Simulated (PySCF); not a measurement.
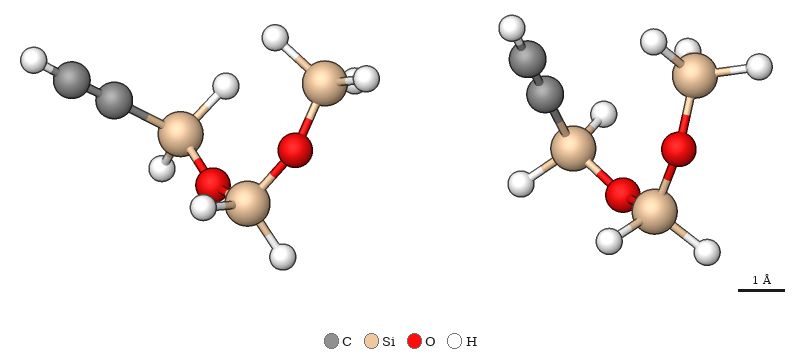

Two geometries of C$_{2}$H$_{8}$O$_{2}$Si$_{3}$, drawn at one scale. One is the start of a relaxation, the other its converged end. The picture is a ball-and-stick view, seen at a tilt.

Computed with PySCF 2.14.0, density-fitted response routines, PBE0-D3(BJ)/def2-SVP geometry optimisation, gas phase. 

> Which geometry has the lower energy?

The right one is the relaxed one. The start comes from GFN2-xTB. Its atoms were then displaced at random by about 0.01 Å. The energy falls by 44.1 kJ/mol in 25 geometry steps. The largest move after the best rigid fit is that of an H atom, 2.60 Å. By element the largest moves are H 2.60 Å, C 1.41 Å, Si 0.70 Å, O 0.53 Å. Among the contacts that change: O–Si 1.588 → 1.658 Å, H–Si 1.422 → 1.491 Å, H–Si 1.443 → 1.485 Å, O–Si 1.617 → 1.657 Å. Bond angles that change, for instance: Si–O–Si 151.7° → 142.3°, H–Si–H 118.4° → 111.6°, O–Si–H 103.9° → 109.8°. Among other motions, groups turn about O–Si by about 65°, O–Si by about 60°.

Time and hardware: the PBE0-D3(BJ)/def2-SVP geometry optimisation behind this (15 atoms in its input) took 7.7 min of wall time on one thread of Arm Neoverse N1, with a peak memory of 0.61 GiB. The host was shared, so the time is rough.
